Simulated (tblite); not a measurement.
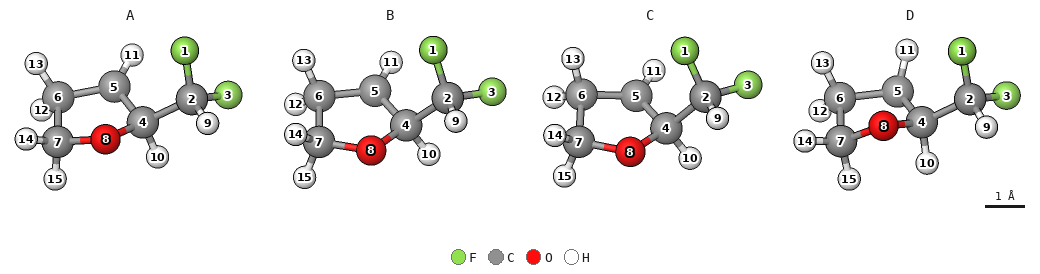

4 geometries from one relaxation of C₅H₇F₂O (multiplicity 2), in shuffled order. The picture is a ball-and-stick view, seen at a tilt.

The calculation used GFN2-xTB geometry optimisation, gas phase (tblite 0.8.0). 

Q: Order the frames from highest to lowest energy.

A: D, A, B, C. They are steps 0, 17, 42, 82, at +0.765 eV, +0.102 eV, +0.020 eV relative to the last. Over 82 geometry steps the energy falls by 0.765 eV. The atom that moves furthest after the best rigid fit is H11 (0.91 Å). By element the largest moves are H 0.91 Å, O 0.76 Å, F 0.47 Å, C 0.26 Å. Some distances before and after: C2–C4 1.502 → 1.553 Å, C5–C6 1.519 → 1.476 Å, C2–H9 1.125 → 1.099 Å, C7–O8 1.398 → 1.423 Å. Bond angles that change, for instance: C6–C5–H11 109.3° → 126.1°, C4–O8–C7 99.4° → 109.8°, C2–C4–H10 113.0° → 105.0°. Groups turn about C2–C4 by about 20°.

The GFN2-xTB geometry optimisation behind this (15 atoms in its input) took 0.44 s on one thread of Arm Neoverse V1, with a peak memory of 0.18 GiB. The host was shared, so the time is rough.
